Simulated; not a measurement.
**AlBrClF2H: density, localisation and related maps**

The calculation's input:

```
crystal:
  periodic: [false, false, false]
  atoms:
    - {symbol: Al, position_ang: [-0.750519, 0.079528, -0.355537]}
    - {symbol: Br, position_ang: [1.593473, -1.021670, 0.239382]}
    - {symbol: F, position_ang: [-0.523711, 0.186632, -1.977604]}
    - {symbol: F, position_ang: [-1.699506, -1.135014, 0.208668]}
    - {symbol: H, position_ang: [1.930266, 0.077614, 1.085075]}
    - {symbol: Cl, position_ang: [-0.550103, 1.812911, 0.800116]}
basis:
  gaussian: {orbitals: def2-TZVPP}
hamiltonian: {xc: pbe0, dispersion: d4}
output: {orbitals: {seedname: orbitals}}
```

Launched as:

```sh
dft run in.yaml --threads 4 --pin off --events-out ev --progress --plain --max-ram 9574MiB
```

The product side of a reaction path; geometry: PBE0-D4/def2-TZVP.

Theory: RKS PBE0-D4/def2-TZVPP.

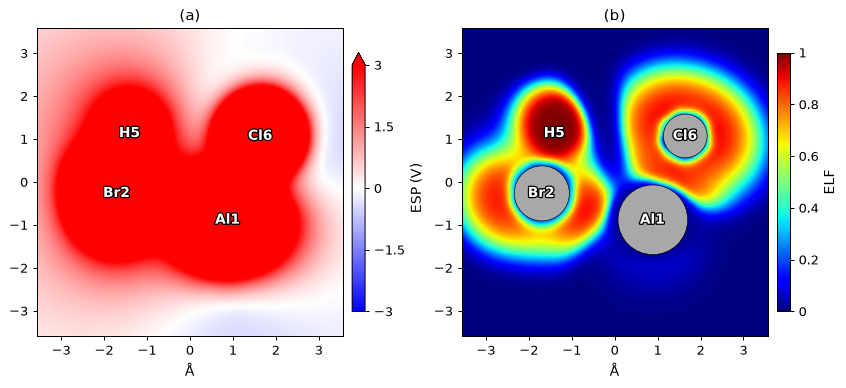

Figure 1. (a) electrostatic potential; (b) electron localisation function on the plane of atoms Al1, Br2 and H5. Grey discs cover the atomic cores in the ELF map.

Q: Interpret the plot.

A: The plane passes through Al, Br, H and Cl nuclei. Al–Cl (2.09 Å): the ELF peaks at about 0.85 in the valence shell of Cl, 0.9 Å from its nucleus, and is about 0.80 at the midpoint. Al–Br (2.66 Å): the ELF peaks at about 0.90 in the valence shell of Br, 1.1 Å from its nucleus, and is about 0.85 at the midpoint. Br–H (1.43 Å): the ELF climbs to about 1 towards the hydrogen, as it does in any bond to H. The ELF also peaks beside Br2 and Cl6, away from the bonds: lone-pair regions. In this plane, outside the dense part of the molecule, the potential is most negative (−0.4 V) near F3, which lies off the plane.

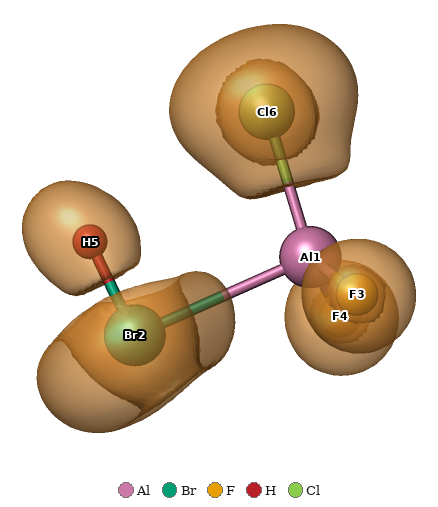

Figure 2. Isosurface of the electron localisation function at 0.75 (orange), seen across its widest extent. Only the valence region is drawn (cores and ρ < 0.01 e/Å³ removed).

Q: Identify the bonds, lone pairs and shells in this picture.

A: The surface consists of one region around a hydrogen nucleus, one region on Br in which the atom's valence shell and bonds are merged, one region on Cl in which the atom's valence shell and bonds are merged and two regions wrapped around F (the valence shell of each). Profiles from the grid: Al–F (1.64 Å): the ELF peaks at about 0.85 in the valence shell of F, 0.6 Å from its nucleus, and is about 0.25 at the midpoint.

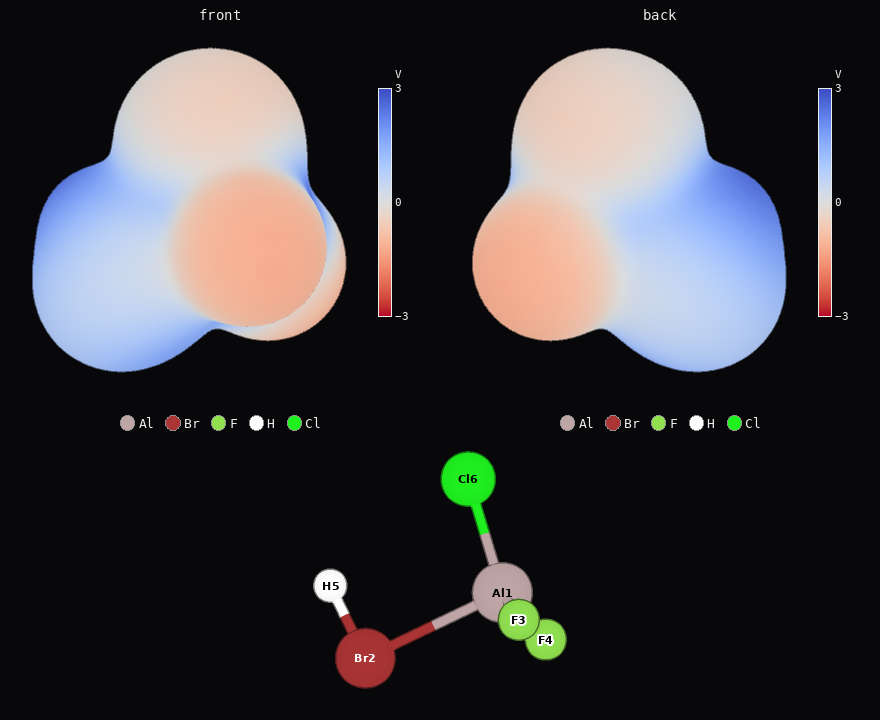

Figure 3. The molecular electrostatic potential painted on the density surface at 0.001 e/bohr³, seen from the front and from behind; the colour scale runs from red (negative) to blue (positive). The bare structure is drawn below in the same view.

Q: Describe the electrostatic potential map.

A: The most negative region (about −1.2 V) lies over F3 and F4, the most positive (about +2.4 V) over H5.

Timing: a run of the PBE0-D4/def2-TZVPP calculation behind this (6 atoms in its input) needed 3 s on 4 threads of Arm Neoverse V1. The host was shared, so the time is rough. The program was a development build.
